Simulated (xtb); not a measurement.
## Molecular dynamics of CH₃F₂NSi

The run: molecular dynamics of CH₃F₂NSi. Method and program: GFN2-xTB (xtb 6.7.1).

The geometry was optimised with GFN2-xTB.

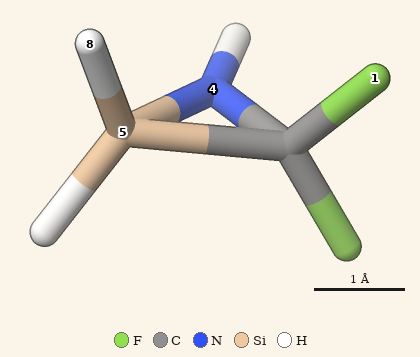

The input geometry (stick view, seen at a tilt; atoms are numbered from 1 in the order of the input).

### Key numbers

```json
{"quantity": "outcome", "value": "finished"}
{"quantity": "trajectory", "value": "10 frames kept, 180 fs"}
{"quantity": "electrons treated", "value": "30"}
{"quantity": "potential energy (first step)", "value": "−17.761194 hartree"}
{"quantity": "dispersion energy (first step)", "value": "−0.003980 hartree"}
{"quantity": "basis functions (first step)", "value": "29"}
{"quantity": "hardware", "value": "1 thread of Intel Xeon @ 2.70GHz, 189 GiB of memory available, shared host"}
{"quantity": "wall time", "value": "3.3 s"}
{"quantity": "peak memory", "value": "0.07 GiB"}
```

### Remarks

Settings chosen away from the usual ones: method = gfn2-xtb; task = md; geo = {"prev": "A"}; x = {"md_temperature": 300, "md_time": 0.2, "time_step": 0.25, "md_dump": 20, "hydrogen_mass": 1, "shake": 0, "nvt": "false"}. So short a trajectory is not equilibrated.

### Input (start.xyz)
```
8

F      0.09151    -0.73017     1.84355
C      0.51364    -0.31486     0.61278
F      1.87027    -0.45223     0.64490
N      0.02837     0.92543     0.15867
Si    -0.59336    -0.25670    -0.91874
H      0.01702     1.80989     0.63792
H      0.02966    -0.25745    -2.22609
H     -1.95711    -0.72390    -0.75298
```

### File xtb.inp
```
$md
   temp=300
   time=0.2
   step=0.25
   dump=20
   hmass=1
   shake=0
   nvt=false
$end
```

Launched with:
```bash
xtb --md --gfn 2 -I xtb.inp --chrg 0 -P 1 -- start.xyz > out.txt 2> xtb.err
```

### What the program printed
```
* xtb version 6.7.1
   ID    Z sym.   atoms
    1    9 F      1, 3
    2    6 C      2
    3    7 N      4
    4   14 Si     5
    5    1 H      6-8

           -------------------------------------------------
          |                Calculation Setup                |
           -------------------------------------------------

          program call               : xtb --md --gfn 2 -I xtb.inp --chrg 0 -P 1 -- start.xyz
          coordinate file            : start.xyz
          omp threads                :                     1

           -------------------------------------------------
          |                 G F N 2 - x T B                 |
           -------------------------------------------------

      * Hamiltonian:
        H0-scaling (s, p, d)           1.850000    2.230000    2.230000
        zeta-weighting                 0.500000
      * Dispersion:
        s8                             2.700000
        a1                             0.520000
        a2                             5.000000
        s9                             5.000000
      * Repulsion:
        kExp                           1.500000    1.000000
        rExp                           1.000000
      * Coulomb:
        alpha                          2.000000
        third order                    shell-resolved
        anisotropic                    true
        a3                             3.000000
        a5                             4.000000
        cn-shift                       1.200000
        cn-exp                         4.000000
        max-rad                        5.000000

          ...................................................
          :                      SETUP                      :
          :.................................................:
          :  # basis functions                  29          :
          :  # atomic orbitals                  28          :
          :  # shells                           14          :
          :  # electrons                        30          :
          :  max. iterations                   250          :
          :  Hamiltonian                  GFN2-xTB          :
          :  restarted?                      false          :
          :  GBSA solvation                  false          :
          :  PC potential                    false          :
          :  electronic temp.          300.0000000     K    :
          :  accuracy                    1.0000000          :
          :  -> integral cutoff          0.2500000E+02      :
          :  -> integral neglect         0.1000000E-07      :
          :  -> SCF convergence          0.1000000E-05 Eh   :
          :  -> wf. convergence          0.1000000E-03 e    :
          :  Broyden damping             0.4000000          :
          :  net charge                          0          :
          :  unpaired electrons                  0          :
          ...................................................

 iter      E             dE          RMSdq      gap      omega  full diag
   1    -17.8209726 -0.178210E+02  0.630E+00    4.21       0.0  T
   2    -17.8584280 -0.374554E-01  0.326E+00    3.52       1.0  T
   3    -17.8525241  0.590391E-02  0.246E+00    4.13       1.0  T
   4    -17.8633226 -0.107985E-01  0.758E-01    3.82       1.0  T
   5    -17.8630865  0.236096E-03  0.535E-01    3.94       1.0  T
   6    -17.8636572 -0.570643E-03  0.113E-01    3.86       1.0  T
   7    -17.8636679 -0.106819E-04  0.419E-02    3.87       1.0  T
   8    -17.8636683 -0.461228E-06  0.168E-02    3.87       2.1  T
   9    -17.8636691 -0.802704E-06  0.562E-03    3.86       6.3  T
  10    -17.8636692 -0.593545E-07  0.205E-03    3.86      17.3  T
  11    -17.8636692 -0.241517E-08  0.439E-04    3.86      80.6  T
  12    -17.8636692 -0.205450E-09  0.769E-05    3.86     459.6  T

   *** convergence criteria satisfied after 12 iterations ***

         #    Occupation            Energy/Eh            Energy/eV
      -------------------------------------------------------------
         1        2.0000           -0.8209520             -22.3392
       ...           ...                  ...                  ...
         9        2.0000           -0.4979835             -13.5508
        10        2.0000           -0.4936660             -13.4333
        11        2.0000           -0.4836040             -13.1595
        12        2.0000           -0.4713769             -12.8268
        13        2.0000           -0.4612121             -12.5502
        14        2.0000           -0.4159623             -11.3189
        15        2.0000           -0.3906667             -10.6306 (HOMO)
        16                         -0.2487047              -6.7676 (LUMO)
        17                         -0.2067975              -5.6272
        18                         -0.1527011              -4.1552
        19                         -0.1481088              -4.0302
        20                         -0.1095039              -2.9798
       ...                                ...                  ...
        28                          0.7035157              19.1436
      -------------------------------------------------------------
                  HL-Gap            0.1419620 Eh            3.8630 eV
             Fermi-level           -0.3196857 Eh           -8.6991 eV

 SCC (total)                   0 d,  0 h,  0 min,  0.005 sec
 SCC setup                      ...        0 min,  0.000 sec (  1.604%)
 Dispersion                     ...        0 min,  0.000 sec (  0.724%)
 classical contributions        ...        0 min,  0.000 sec (  0.266%)
 integral evaluation            ...        0 min,  0.001 sec ( 15.915%)
 iterations                     ...        0 min,  0.003 sec ( 50.345%)
 molecular gradient             ...        0 min,  0.002 sec ( 28.900%)
 printout                       ...        0 min,  0.000 sec (  2.091%)

         :::::::::::::::::::::::::::::::::::::::::::::::::::::
         ::                     SUMMARY                     ::
         :::::::::::::::::::::::::::::::::::::::::::::::::::::
         :: total energy             -17.761194386129 Eh    ::
         :: gradient norm              0.000121960385 Eh/a0 ::
         :: HOMO-LUMO gap              3.862982238935 eV    ::
         ::.................................................::
         :: SCC energy               -17.863667671220 Eh    ::
         :: -> isotropic ES            0.052080058191 Eh    ::
         :: -> anisotropic ES         -0.000910534519 Eh    ::
         :: -> anisotropic XC         -0.006542318917 Eh    ::
         :: -> dispersion             -0.003979584023 Eh    ::
         :: repulsion energy           0.102473285091 Eh    ::
         :: add. restraining           0.000000000000 Eh    ::
         :: total charge              -0.000000000000 e     ::
         :::::::::::::::::::::::::::::::::::::::::::::::::::::

           -------------------------------------------------
          |                Property Printout                |
           -------------------------------------------------

    * Orbital Energies and Occupations

         #    Occupation            Energy/Eh            Energy/eV
      -------------------------------------------------------------
         1        2.0000           -0.8209520             -22.3392
       ...           ...                  ...                  ...
         3        2.0000           -0.7748125             -21.0837
         4        2.0000           -0.6245371             -16.9945
         5        2.0000           -0.5932769             -16.1439
         6        2.0000           -0.5622884             -15.3006
         7        2.0000           -0.5586675             -15.2021
         8        2.0000           -0.5329555             -14.5025
         9        2.0000           -0.4979835             -13.5508
        10        2.0000           -0.4936660             -13.4333
        11        2.0000           -0.4836040             -13.1595
        12        2.0000           -0.4713769             -12.8268
        13        2.0000           -0.4612121             -12.5502
        14        2.0000           -0.4159623             -11.3189
        15        2.0000           -0.3906667             -10.6306 (HOMO)
        16                         -0.2487047              -6.7676 (LUMO)
        17                         -0.2067975              -5.6272
        18                         -0.1527011              -4.1552
        19                         -0.1481088              -4.0302
        20                         -0.1095039              -2.9798
        21                          0.0525128               1.4289
        22                          0.0915348               2.4908
        23                          0.1161819               3.1615
        24                          0.1361530               3.7049
        25                          0.3650998               9.9349
        26                          0.5579944              15.1838
       ...                                ...                  ...
        28                          0.7035157              19.1436
      -------------------------------------------------------------
                  HL-Gap            0.1419620 Eh            3.8630 eV
             Fermi-level           -0.3196857 Eh           -8.6991 eV

     #   Z          covCN         q      C6AA      α(0)
     1   9 F        0.787    -0.254    11.806     4.059
     2   6 C        3.351     0.275    20.132     7.067
     3   9 F        0.786    -0.248    11.741     4.048
     4   7 N        2.591    -0.342    28.816     7.972
     5  14 Si       3.541     0.462   100.205    19.295
     6   1 H        0.860     0.168     1.283     1.775
     7   1 H        0.922    -0.031     3.651     2.988
     8   1 H        0.921    -0.031     3.660     2.992

 Mol. C6AA /au·bohr⁶  :        972.465234
 Mol. C8AA /au·bohr⁸  :      31240.383016
 Mol. α(0) /au        :         50.194891

Wiberg/Mayer (AO) data.
largest (>0.10) Wiberg bond orders for each atom

 ---------------------------------------------------------------------------
     #   Z sym  total        # sym  WBO       # sym  WBO       # sym  WBO
 ---------------------------------------------------------------------------
     1   9 F    1.040 --     2 C    0.920
     2   6 C    3.754 --     4 N    1.073     3 F    0.922     1 F    0.920
                             5 Si   0.768
     3   9 F    1.046 --     2 C    0.922
     4   7 N    3.279 --     5 Si   1.115     2 C    1.073     6 H    0.930
     5  14 Si   3.739 --     4 N    1.115     8 H    0.873     7 H    0.872
                             2 C    0.768
     6   1 H    0.972 --     4 N    0.930
     7   1 H    0.999 --     5 Si   0.872
     8   1 H    0.999 --     5 Si   0.873
 ---------------------------------------------------------------------------

Topologies differ in total number of bonds
Writing topology from bond orders to xtbtopo.mol

molecular dipole:
                 x           y           z       tot (Debye)
 q only:       -1.071       0.209      -1.397
   full:       -1.135       0.399      -1.303       4.508
molecular quadrupole (traceless):
                xx          xy          yy          xz          yz          zz
 q only:       -1.850       1.098       2.783      -0.250       3.104      -0.934
  q+dip:       -2.535       1.992       3.364      -0.225       4.886      -0.829
   full:       -2.763       1.229       3.461       0.518       4.424      -0.698

           -------------------------------------------------
          | TOTAL ENERGY              -17.761194386129 Eh   |
          | GRADIENT NORM               0.000121960385 Eh/α |
          | HOMO-LUMO GAP               3.862982238935 eV   |
           -------------------------------------------------
           -------------------------------------------------
          |               Molecular Dynamics                |
           -------------------------------------------------
 trajectories on xtb.trj or xtb.trj.<n>

 MD time /ps        :    0.20
 dt /fs             :    0.25
 SCC accuracy       :    2.00
 temperature /K     :  300.00
 max steps          :   800
 block length (av.) :  5000
 dumpstep(trj) /fs  :   20.00    80
 dumpstep(coords)/fs: 1000.00  4000
 H atoms mass (amu) :     1
 # deg. of freedom  :    24
 SHAKE off
         time (ps)    <Epot>      Ekin   <T>   T     Etot       error
      0    0.00      0.00000   0.0485    0.    0.   -17.71274    0.0000
    200    0.05    -17.64911   0.0308  615.  810.   -17.71334   -0.0005
    400    0.10    -17.69350   0.0134  627.  353.   -17.71388    0.0000
    600    0.15    -17.70744   0.0237  607.  625.   -17.71399    0.0001
 average properties
 Epot               :  -17.715425431101632
 Epot (accurate SCC):  -17.737388787240310
 Ekin               :   2.3687898208399460E-002
 Etot               :  -17.691737532893235
 T                  :   623.33780789286186
 normal exit of md()

------------------------------------------------------------------------
------------------------------------------------------------------------
 total:
 *  cpu-time:     0 d,  0 h,  0 min,  3.255 sec
 * ratio c/w:     1.000 speedup
 SCF:
 *  cpu-time:     0 d,  0 h,  0 min,  0.005 sec
 * ratio c/w:     1.000 speedup
 MD:
 *  cpu-time:     0 d,  0 h,  0 min,  3.238 sec
 * ratio c/w:     1.000 speedup
```

### Standard error
```
normal termination of xtb
```

### Trajectory as extended XYZ (Å, eV, eV/Å), 10 frames, from step=0 to step=9
```
8
Properties=species:S:1:pos:R:3 step=0 time_fs=0.0 energy=-483.30672
F     0.0915   -0.7302    1.8436
C     0.5136   -0.3149    0.6128
F     1.8703   -0.4522    0.6449
N     0.0284    0.9254    0.1587
Si   -0.5934   -0.2567   -0.9187
H     0.0170    1.8099    0.6379
H     0.0297   -0.2575   -2.2261
H    -1.9571   -0.7239   -0.7530
8
Properties=species:S:1:pos:R:3 step=1 time_fs=20.0 energy=-482.50923
F     0.0326   -0.6896    1.7258
C     0.6243   -0.3050    0.5587
F     1.9644   -0.5055    0.7360
N    -0.0782    0.9725    0.2521
Si   -0.6248   -0.2707   -0.9111
H     0.5941    1.6393   -0.0703
H    -0.5415    0.2209   -2.2525
H    -1.6057   -1.1949   -0.4045
8
Properties=species:S:1:pos:R:3 step=2 time_fs=40.0 energy=-482.70469
F     0.0189   -0.7735    1.6824
C     0.6152   -0.2984    0.5413
F     1.9154   -0.4314    0.7370
N     0.0291    0.9653    0.1644
Si   -0.6217   -0.2686   -0.8288
H     0.5070    1.8589    0.1217
H    -0.3245   -0.2926   -2.4334
H    -2.0241   -0.7520   -0.4805
8
Properties=species:S:1:pos:R:3 step=3 time_fs=60.0 energy=-482.62297
F     0.0414   -0.8635    1.7773
C     0.4887   -0.3046    0.6089
F     1.9126   -0.3497    0.6812
N     0.2101    0.9668    0.0833
Si   -0.6695   -0.2622   -0.8791
H    -0.0569    1.7738    0.6549
H     0.1968   -0.7546   -1.8698
H    -2.0304   -0.1738   -0.5852
8
Properties=species:S:1:pos:R:3 step=4 time_fs=80.0 energy=-482.85623
F     0.1078   -0.7985    1.8843
C     0.5408   -0.3711    0.6071
F     1.8506   -0.4178    0.6602
N     0.0707    0.9308    0.0918
Si   -0.6048   -0.2115   -0.9103
H    -0.2017    1.7167    0.6993
H    -0.1669   -0.4383   -2.2750
H    -2.0953   -0.4926   -1.0772
8
Properties=species:S:1:pos:R:3 step=5 time_fs=100.0 energy=-482.38416
F     0.1676   -0.6524    1.8559
C     0.4665   -0.3041    0.6310
F     1.8572   -0.5465    0.6273
N    -0.1239    0.8884    0.3387
Si   -0.5722   -0.2430   -1.0152
H     0.4099    1.7753    0.4304
H     0.3572    0.2102   -2.2345
H    -1.7905   -0.8561   -0.4842
8
Properties=species:S:1:pos:R:3 step=6 time_fs=120.0 energy=-482.60175
F     0.1444   -0.6799    1.9551
C     0.4730   -0.3449    0.6428
F     1.8291   -0.5581    0.5030
N    -0.2078    0.9344    0.2507
Si   -0.4801   -0.2186   -0.9241
H     0.1422    1.9221    0.2834
H     0.0723   -0.2162   -2.2177
H    -1.7528   -0.6772   -1.3459
8
Properties=species:S:1:pos:R:3 step=7 time_fs=140.0 energy=-482.41289
F     0.1638   -0.7409    1.9696
C     0.3692   -0.2667    0.6828
F     1.7283   -0.4484    0.4621
N     0.0249    0.9241    0.2591
Si   -0.4998   -0.2725   -0.9827
H    -0.1080    1.7761    0.8414
H     0.6759   -0.6266   -1.7107
H    -2.0175   -0.3267   -0.8644
8
Properties=species:S:1:pos:R:3 step=8 time_fs=160.0 energy=-482.56187
F     0.1500   -0.7599    1.9339
C     0.4025   -0.3647    0.6816
F     1.7807   -0.4425    0.5483
N     0.0153    0.9640    0.1225
Si   -0.5111   -0.2427   -0.9094
H    -0.2681    1.7769    0.7047
H     0.0083   -0.4381   -2.4408
H    -1.8737   -0.4850   -1.0840
8
Properties=species:S:1:pos:R:3 step=9 time_fs=180.0 energy=-482.76121
F     0.0846   -0.7144    1.8258
C     0.5983   -0.2534    0.6047
F     1.9236   -0.5042    0.6997
N    -0.0050    0.9307    0.2128
Si   -0.6495   -0.2662   -0.9807
H     0.0236    1.8632    0.6770
H    -0.0496    0.1961   -2.1945
H    -1.7591   -1.1095   -0.4669
```

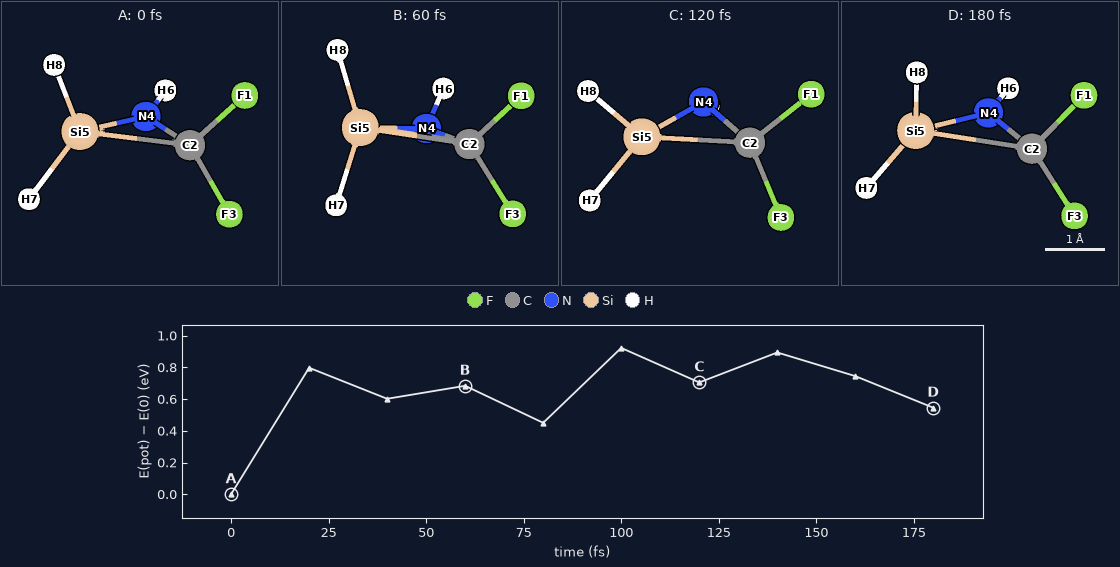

Frames of the molecular dynamics (ball-and-stick, seen at a tilt) above the curves, on which the letters mark them. The trajectory kept here has 10 frames over 180 fs. The potential energy ends 0.546 eV above its first value. After an unweighted best fit of the last frame on the first, the root-mean-square displacement is 0.22 Å, and H8 has moved furthest (0.38 Å).
